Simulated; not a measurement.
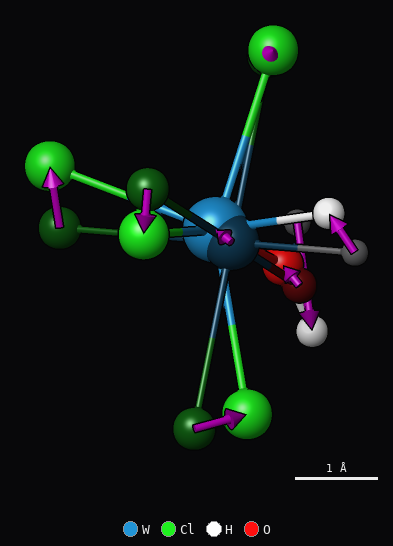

This is a relaxation of WH2OCl4. The starting structure is drawn faded, the final one solid; purple arrows show the displacements, at their true length. The two geometries are superimposed by the best rigid fit.

A ball-and-stick model, seen from a free direction.

The run prepares the start of a later molecular dynamics calculation, from a guessed geometry.

Method: RKS PBE0/def2-SVP. Settings: no spin polarisation; force threshold 0.02 eV/Å; at most 40 steps.

**Atoms of which element are displaced furthest, and by how much?**

Hydrogen: up to 1.36 Å, against 0.79 Å for chlorine.

**What did the optimiser do to the structure, and how much energy did it gain?**

The atom that moves furthest after the best rigid fit is an H atom (1.36 Å). Largest moves by element: H 1.36 Å, Cl 0.79 Å, O 0.33 Å, W 0.29 Å. Among the contacts that change: Cl–W 2.390 → 2.294 Å, O–W 1.940 → 1.847 Å, Cl–W 2.390 → 2.317 Å, H–O 1.010 → 0.967 Å. Among the angles between lasting bonds that change: Cl–W–Cl 90.0° → 122.0°, Cl–W–H 180.0° → 150.6°, Cl–W–Cl 180.0° → 152.1°. Over 25 accepted moves (29 points after the start) the energy falls by 1.047 eV. The largest force component goes from 1.9 to 0.015 eV/Å. The line search rejected the trial steps at points 8, 11, 17, 23 of the run, counted from 0. Cost: 2.7 min on 2 threads of Intel(R) Xeon(R) Platinum 8223CL CPU @ 3.00GHz (Skylake/Cascade Lake), on a shared host, peak memory 0.38 GiB.
